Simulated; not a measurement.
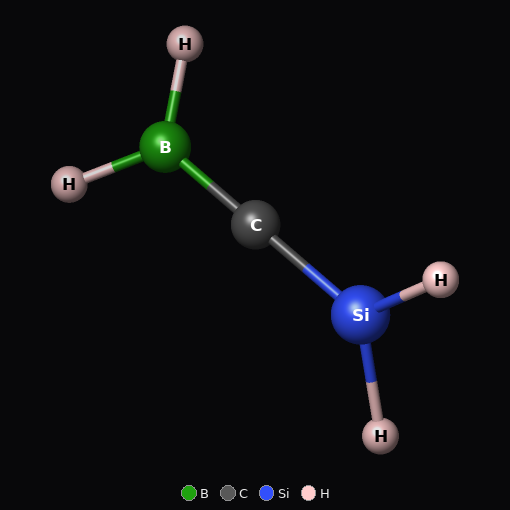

The species is neutral and a spin doublet. Computed geometry: PBE0-D4/def2-TZVP optimisation. No frequency run is at hand to confirm it as a minimum. Properties computed with UKS B3LYP-D4/def2-TZVPP.

**Give the ⟨S²⟩ of the determinant at this level.**

0.755.

**Estimate the dispersion correction.**

−18.0 kJ/mol.

The B3LYP-D4/def2-TZVPP run behind this (7 atoms in its input) needed 3.5 s of wall time on 2 threads of Arm Neoverse V2. The host was shared, so the time is rough. The program was a development build.
